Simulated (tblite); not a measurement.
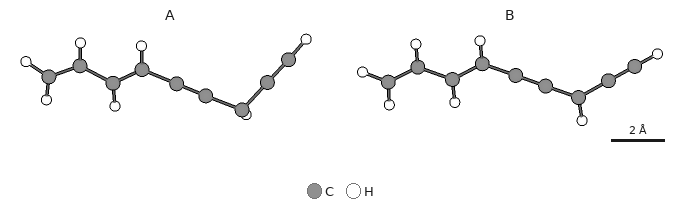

Two geometries of C₉H₇ (multiplicity 2), drawn at one scale. One is the start of a relaxation, the other its converged end. A ball-and-stick model, seen at a tilt.

Theory: GFN2-xTB geometry optimisation, gas phase in tblite. 

Which geometry has the lower energy?

Answer. Structure B is the relaxed one. The energy falls by 29.4 kcal/mol in 94 geometry steps. An H atom moves most after the best rigid fit: 0.71 Å. By element the largest moves are H 0.71 Å, C 0.52 Å. Among the contacts that change: C–C 1.489 → 1.351 Å, C–C 1.467 → 1.388 Å, C–C 1.439 → 1.370 Å, C–H 1.129 → 1.083 Å. Bond angles that change, for instance: C–C–C 108.5° → 122.3°, C–C–H 108.0° → 119.7°, C–C–H 106.3° → 117.9°.

The GFN2-xTB geometry optimisation behind this (16 atoms in its input) took 1.7 s of wall time on one thread of Intel Xeon at 2.5 GHz, with a peak memory of 0.18 GiB. The host was shared, so the time is rough.
